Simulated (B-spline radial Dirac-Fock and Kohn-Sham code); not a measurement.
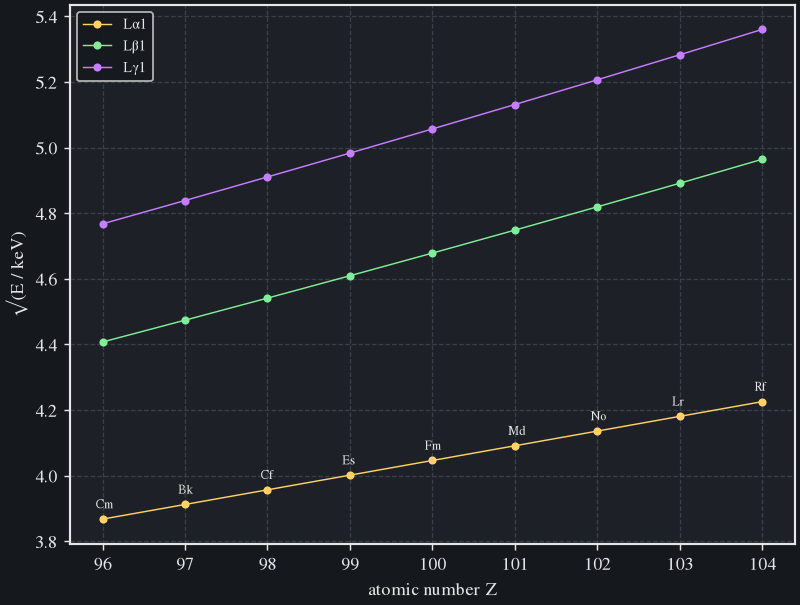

**Figure.** A Moseley plot: square roots of X-ray line energies of free neutral atoms against atomic number. It refers to Cm, Bk, Cf, Es, Fm, Md, No, Lr and Rf. Computed with a B-spline radial code: Dirac–Fock ΔSCF (average of configuration, Fermi nucleus, Breit and QED terms, no correlation).

What can be read from it?

Lα1 runs from 14.96 keV (Cm) to 17.86 keV (Rf), and its square root rises by 0.0448 √keV a unit of Z on average; Lβ1 runs from 19.43 keV (Cm) to 24.64 keV (Rf), and its square root rises by 0.0696 √keV a unit of Z on average; Lγ1 runs from 22.73 keV (Cm) to 28.73 keV (Rf), and its square root rises by 0.0741 √keV a unit of Z on average. The non-relativistic hydrogen-like slope for Lα1 is 0.0435 √keV.
